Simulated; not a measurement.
## C2H11AsSi: geometry relaxation (part 3 of 3)

Continued. System: C2H11AsSi. Method: RKS PBE0-D4/def2-SVP. The input holds or restrains some coordinates.

Geometry of the input (Å):
```
Si -0.8689  -0.1131  -0.4670
C  1.2107  -1.0543  0.1317
H  -1.1440  -1.4779  -0.9498
H  -2.2860  0.4167  -0.4703
C  0.0354  1.1507  -1.5581
H  0.0553  -0.1902  0.8418
As -0.9310  0.8586  2.1188
H  1.1112  -1.9466  0.7438
H  1.9998  -0.4233  0.5372
H  1.5090  -1.3582  -0.8661
H  0.3524  0.6801  -2.4808
H  0.9192  1.5570  -1.0784
H  -0.6143  1.9765  -1.8243
H  -1.6339  -0.4266  2.4578
H  0.2852  0.3507  2.8637
```

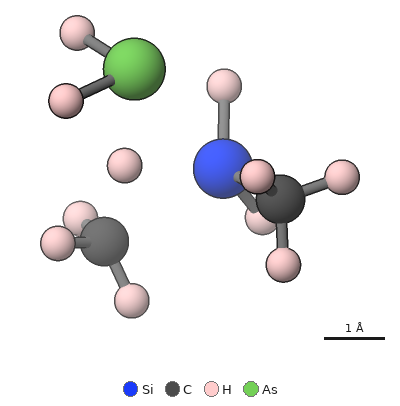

**Figure 1.** The geometry at step 24 of the log (ball-and-stick view, seen at a tilt).

Trajectory as extended XYZ, continued:
```
15
Properties=species:S:1:pos:R:3:forces:R:3 step=19 energy=-70944.61250
Si   -0.6901   -0.2237   -0.6767    1.4063  -1.5171  -0.1002
C     1.0702   -1.5122    0.2234   -1.1982   0.7344  -0.8889
H    -0.7419   -1.1584   -1.8731   -0.0022   0.0128   0.0079
H    -2.0244   -0.4287   -0.0414    0.0053   0.0014  -0.0406
C    -0.1284    1.3894   -1.4440   -0.0128  -0.0060   0.0322
H     0.2313   -0.2764    0.8190   -0.7239   0.9426   0.6436
As   -0.7783    1.0582    1.7694    0.5245  -0.1617   0.3722
H     0.5791   -2.4405    0.5462    0.0015   0.0152  -0.0125
H     1.7181   -1.1098    1.0152    0.0127   0.0034   0.0057
H     1.6394   -1.6524   -0.7084   -0.0055  -0.0103   0.0145
H     0.6587    1.1692   -2.1813    0.0070  -0.0023   0.0134
H     0.2262    2.1484   -0.7350    0.0021   0.0008   0.0075
H    -0.9867    1.8083   -1.9957   -0.0069  -0.0027   0.0062
H    -1.2564   -0.0745    2.6755    0.0318  -0.0062  -0.0454
H     0.4833    1.3032    2.6068   -0.0416  -0.0043  -0.0155
15
Properties=species:S:1:pos:R:3:forces:R:3 step=20 energy=-70944.61281
Si   -0.6889   -0.2252   -0.6783    1.4652  -1.4793  -0.1413
C     1.0622   -1.5203    0.2302   -1.1879   0.7271  -0.8370
H    -0.7190   -1.1521   -1.8816   -0.0168   0.0065   0.0115
H    -2.0301   -0.4473   -0.0661    0.0067   0.0247   0.0269
C    -0.1338    1.3955   -1.4344   -0.0114  -0.0104  -0.0023
H     0.2232   -0.2825    0.8215   -0.6618   0.9809   0.5749
As   -0.7716    1.0712    1.7603    0.4380  -0.2896   0.3985
H     0.5611   -2.4398    0.5635    0.0164   0.0128  -0.0124
H     1.7161   -1.1161    1.0173   -0.0080  -0.0053  -0.0122
H     1.6287   -1.6781   -0.7005   -0.0158   0.0039   0.0114
H     0.6585    1.1881   -2.1699    0.0032  -0.0065   0.0088
H     0.2105    2.1534   -0.7197    0.0052   0.0081   0.0088
H    -0.9941    1.8095   -1.9868   -0.0030   0.0019   0.0009
H    -1.2114   -0.0900    2.6507   -0.0073   0.0501   0.0057
H     0.4889    1.3336    2.5937   -0.0229  -0.0250  -0.0422
15
Properties=species:S:1:pos:R:3:forces:R:3 step=21 energy=-70944.61444
Si   -0.6910   -0.2245   -0.6773    1.4012  -1.4514  -0.1169
C     1.0630   -1.5212    0.2234   -1.1864   0.7399  -0.8599
H    -0.7328   -1.1508   -1.8789    0.0000  -0.0033  -0.0079
H    -2.0312   -0.4338   -0.0571    0.0114   0.0048  -0.0004
C    -0.1368    1.3970   -1.4336    0.0104  -0.0158   0.0658
H     0.2281   -0.2811    0.8159   -0.6880   0.9535   0.6158
As   -0.7670    1.0651    1.7651    0.4560  -0.2140   0.3494
H     0.5646   -2.4381    0.5650   -0.0036  -0.0062  -0.0003
H     1.7262   -1.1155    1.0012   -0.0027   0.0060  -0.0013
H     1.6181   -1.6843   -0.7127    0.0012  -0.0008   0.0000
H     0.7063    1.1966   -2.1126   -0.0154   0.0080  -0.0063
H     0.1440    2.1745   -0.7107   -0.0022  -0.0059  -0.0282
H    -0.9749    1.7757   -2.0423    0.0109  -0.0032  -0.0159
H    -1.2197   -0.0749    2.6722    0.0042  -0.0087   0.0032
H     0.5031    1.3156    2.5825    0.0031  -0.0030   0.0027
15
Properties=species:S:1:pos:R:3:forces:R:3 step=22 energy=-70944.61490
Si   -0.6957   -0.2214   -0.6741    1.4236  -1.4768  -0.1068
C     1.0608   -1.5199    0.2189   -1.1936   0.7417  -0.8340
H    -0.7412   -1.1459   -1.8769   -0.0043  -0.0027  -0.0090
H    -2.0340   -0.4264   -0.0508   -0.0067   0.0005  -0.0002
C    -0.1363    1.3954   -1.4304   -0.0023   0.0169  -0.0057
H     0.2263   -0.2827    0.8180   -0.6901   0.9641   0.6052
As   -0.7647    1.0639    1.7708    0.4687  -0.2353   0.3571
H     0.5658   -2.4374    0.5645    0.0010   0.0006   0.0008
H     1.7257   -1.1097    0.9933    0.0004  -0.0083  -0.0060
H     1.6128   -1.6843   -0.7187    0.0000   0.0041  -0.0038
H     0.7281    1.1969   -2.0823    0.0035  -0.0061  -0.0036
H     0.1131    2.1907   -0.7170   -0.0003   0.0012   0.0091
H    -0.9574    1.7521   -2.0747    0.0003  -0.0011  -0.0084
H    -1.2118   -0.0813    2.6748   -0.0006   0.0008   0.0031
H     0.5087    1.3102    2.5846    0.0005   0.0004   0.0021
15
Properties=species:S:1:pos:R:3:forces:R:3 step=23 energy=-70944.61443 accepted=F
Si   -0.7016   -0.2179   -0.6694    1.4153  -1.4859  -0.1098
C     1.0587   -1.5190    0.2123   -1.2058   0.7204  -0.8531
H    -0.7541   -1.1401   -1.8736   -0.0002  -0.0070  -0.0058
H    -2.0389   -0.4160   -0.0426   -0.0127  -0.0047  -0.0011
C    -0.1376    1.3943   -1.4277    0.0130   0.1382  -0.1259
H     0.2262   -0.2841    0.8188   -0.6870   0.9580   0.6050
As   -0.7590    1.0616    1.7789    0.4729  -0.2290   0.3548
H     0.5673   -2.4372    0.5620    0.0053   0.0092  -0.0004
H     1.7299   -1.1084    0.9800    0.0125  -0.0012   0.0099
H     1.6026   -1.6836   -0.7307   -0.0090   0.0074   0.0138
H     0.7687    1.1994   -2.0293   -0.1072   0.0260   0.0771
H     0.0554    2.2152   -0.7204   -0.0196  -0.0878  -0.0677
H    -0.9317    1.7152   -2.1305    0.1176  -0.0434   0.0975
H    -1.2043   -0.0822    2.6854   -0.0019  -0.0052  -0.0006
H     0.5185    1.3029    2.5868    0.0067   0.0050   0.0063
15
Properties=species:S:1:pos:R:3:forces:R:3 step=24 energy=-70944.61510
Si   -0.6983   -0.2205   -0.6718    1.4164  -1.4687  -0.1138
C     1.0608   -1.5187    0.2165   -1.1995   0.7324  -0.8472
H    -0.7476   -1.1447   -1.8750    0.0004  -0.0042  -0.0035
H    -2.0368   -0.4218   -0.0476   -0.0049  -0.0012   0.0011
C    -0.1365    1.3944   -1.4300   -0.0004   0.0223  -0.0183
H     0.2265   -0.2827    0.8181   -0.6858   0.9563   0.6086
As   -0.7624    1.0634    1.7740    0.4664  -0.2279   0.3572
H     0.5680   -2.4374    0.5620    0.0002   0.0002   0.0004
H     1.7289   -1.1104    0.9885    0.0018   0.0011   0.0018
H     1.6086   -1.6805   -0.7241    0.0003   0.0014   0.0012
H     0.7420    1.1959   -2.0634   -0.0025  -0.0019   0.0053
H     0.0935    2.1978   -0.7188   -0.0014  -0.0037   0.0040
H    -0.9467    1.7389   -2.0948    0.0059  -0.0046   0.0010
H    -1.2113   -0.0805    2.6786   -0.0005  -0.0029   0.0003
H     0.5114    1.3068    2.5877    0.0037   0.0015   0.0019
15
Properties=species:S:1:pos:R:3:forces:R:3 step=25 energy=-70944.61413 accepted=F
Si   -0.7065   -0.2156   -0.6644    1.3897  -1.4636  -0.1436
C     1.0580   -1.5176    0.2077   -1.1980   0.7273  -0.8483
H    -0.7657   -1.1394   -1.8682    0.0082  -0.0049   0.0094
H    -2.0448   -0.4065   -0.0365   -0.0023  -0.0045   0.0036
C    -0.1390    1.3937   -1.4285    0.0103   0.1330  -0.1448
H     0.2276   -0.2830    0.8179   -0.6726   0.9360   0.6121
As   -0.7520    1.0615    1.7853    0.4629  -0.2111   0.3542
H     0.5714   -2.4386    0.5558   -0.0045   0.0019   0.0009
H     1.7347   -1.1106    0.9726    0.0043   0.0064   0.0107
H     1.5951   -1.6755   -0.7400   -0.0019  -0.0004   0.0097
H     0.7937    1.1996   -1.9908   -0.1353   0.0461   0.0961
H     0.0143    2.2281   -0.7258   -0.0147  -0.1081  -0.0985
H    -0.9088    1.6896   -2.1704    0.1442  -0.0510   0.1431
H    -1.2033   -0.0816    2.6898    0.0014  -0.0090  -0.0060
H     0.5255    1.2960    2.5955    0.0083   0.0018   0.0015
15
Properties=species:S:1:pos:R:3:forces:R:3 step=26 energy=-70944.61528
Si   -0.7004   -0.2194   -0.6700    1.4094  -1.4608  -0.1248
C     1.0598   -1.5188    0.2144   -1.1976   0.7328  -0.8427
H    -0.7515   -1.1441   -1.8730    0.0018  -0.0016   0.0004
H    -2.0390   -0.4184   -0.0448   -0.0020  -0.0011   0.0013
C    -0.1377    1.3948   -1.4297   -0.0012   0.0190  -0.0212
H     0.2270   -0.2824    0.8174   -0.6799   0.9500   0.6099
As   -0.7590    1.0635    1.7765    0.4635  -0.2247   0.3577
H     0.5678   -2.4379    0.5596   -0.0004  -0.0003   0.0005
H     1.7298   -1.1115    0.9854    0.0005   0.0017   0.0028
H     1.6057   -1.6793   -0.7276    0.0000   0.0007   0.0010
H     0.7554    1.1980   -2.0434   -0.0078   0.0033   0.0110
H     0.0713    2.2056   -0.7200   -0.0026  -0.0096  -0.0053
H    -0.9368    1.7262   -2.1147    0.0120  -0.0065   0.0087
H    -1.2084   -0.0806    2.6807    0.0005  -0.0032  -0.0004
H     0.5161    1.3045    2.5891    0.0037   0.0004   0.0009
15
Properties=species:S:1:pos:R:3:forces:R:3 step=27 energy=-70944.61551
Si   -0.7032   -0.2155   -0.6663    1.3925  -1.4618  -0.1400
C     1.0571   -1.5195    0.2113   -1.1889   0.7396  -0.8254
H    -0.7558   -1.1424   -1.8679    0.0004   0.0024   0.0030
H    -2.0413   -0.4119   -0.0392   -0.0013   0.0003  -0.0021
C    -0.1405    1.3967   -1.4310   -0.0006   0.0378  -0.0413
H     0.2279   -0.2820    0.8171   -0.6668   0.9370   0.6021
As   -0.7530    1.0631    1.7826    0.4649  -0.2185   0.3568
H     0.5647   -2.4391    0.5549   -0.0016   0.0008  -0.0003
H     1.7291   -1.1152    0.9821    0.0006  -0.0013   0.0030
H     1.6008   -1.6776   -0.7324   -0.0017   0.0012   0.0015
H     0.7793    1.2041   -2.0079   -0.0415   0.0171   0.0343
H     0.0286    2.2223   -0.7260   -0.0060  -0.0338  -0.0334
H    -0.9191    1.7019   -2.1531    0.0477  -0.0189   0.0451
H    -1.2005   -0.0837    2.6846    0.0015  -0.0021  -0.0028
H     0.5259    1.2988    2.5911    0.0007   0.0002  -0.0006
15
Properties=species:S:1:pos:R:3:forces:R:3 step=28 energy=-70944.61535 accepted=F
Si   -0.7061   -0.2168   -0.6646    1.4031  -1.4263  -0.1504
C     1.0550   -1.5213    0.2105   -1.1975   0.7284  -0.8185
H    -0.7571   -1.1414   -1.8679    0.0017  -0.0031   0.0068
H    -2.0456   -0.4141   -0.0407    0.0066   0.0054   0.0166
C    -0.1443    1.3971   -1.4264    0.0026   0.0498  -0.0686
H     0.2283   -0.2820    0.8157   -0.6466   0.9384   0.5886
As   -0.7440    1.0700    1.7802    0.4376  -0.2500   0.3669
H     0.5593   -2.4407    0.5500    0.0058  -0.0035   0.0002
H     1.7272   -1.1221    0.9839   -0.0039   0.0031   0.0036
H     1.5994   -1.6775   -0.7332   -0.0049   0.0030   0.0028
H     0.7934    1.2123   -1.9778   -0.0611   0.0224   0.0390
H    -0.0038    2.2299   -0.7230   -0.0065  -0.0501  -0.0485
H    -0.9081    1.6867   -2.1713    0.0644  -0.0217   0.0553
H    -1.1896   -0.0820    2.6766   -0.0045   0.0101   0.0145
H     0.5360    1.3019    2.5881    0.0033  -0.0060  -0.0079
15
Properties=species:S:1:pos:R:3:forces:R:3 step=29 energy=-70944.61579
Si   -0.7033   -0.2153   -0.6659    1.3873  -1.4506  -0.1393
C     1.0559   -1.5209    0.2113   -1.1876   0.7397  -0.8252
H    -0.7558   -1.1421   -1.8674    0.0015  -0.0005   0.0013
H    -2.0414   -0.4118   -0.0384    0.0009   0.0011  -0.0006
C    -0.1424    1.3975   -1.4305   -0.0016   0.0201  -0.0221
H     0.2298   -0.2804    0.8152   -0.6619   0.9293   0.6045
As   -0.7496    1.0644    1.7825    0.4605  -0.2181   0.3577
H     0.5613   -2.4401    0.5529   -0.0011   0.0003  -0.0003
H     1.7280   -1.1194    0.9837   -0.0009   0.0002   0.0023
H     1.5999   -1.6783   -0.7322   -0.0005   0.0005   0.0022
H     0.7852    1.2102   -1.9948   -0.0203   0.0089   0.0170
H     0.0127    2.2265   -0.7274   -0.0028  -0.0175  -0.0150
H    -0.9138    1.6945   -2.1621    0.0237  -0.0114   0.0196
H    -1.1964   -0.0835    2.6835    0.0018  -0.0015  -0.0008
H     0.5302    1.2988    2.5897    0.0009  -0.0006  -0.0014
```

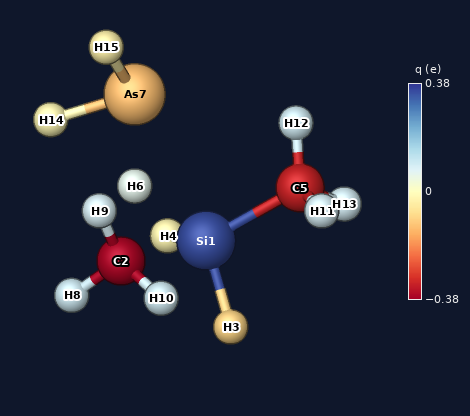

**Figure 2.** Mulliken charges, as the colour of each atom (ball-and-stick view, seen at a tilt; atoms are numbered from 1 in the order of the input). By element: Si +0.35, C −0.37 to −0.32, H −0.09 to +0.10 and As −0.12 e.

Summary:

```json
{"quantity": "outcome", "value": "converged under the restraints of the input"}
{"quantity": "total energy", "value": "−70944.6158 eV"}
{"quantity": "mean-field energy", "value": "−70944.3203 eV"}
{"quantity": "dispersion energy", "value": "−0.2955 eV"}
{"quantity": "SCF solution under orbital rotations", "value": "stable"}
{"quantity": "largest force (length of the vector) at the end, held atoms and coordinates included", "value": "2.012 eV/Å"}
{"quantity": "dipole moment", "value": "1.63 D"}
{"quantity": "wall time", "value": "43 s (CPU time 4.7 min)"}
{"quantity": "peak memory", "value": "0.37 GiB"}
```

Hardware used: 8 threads of Arm Neoverse V2. The host was shared, and the program was a development build.
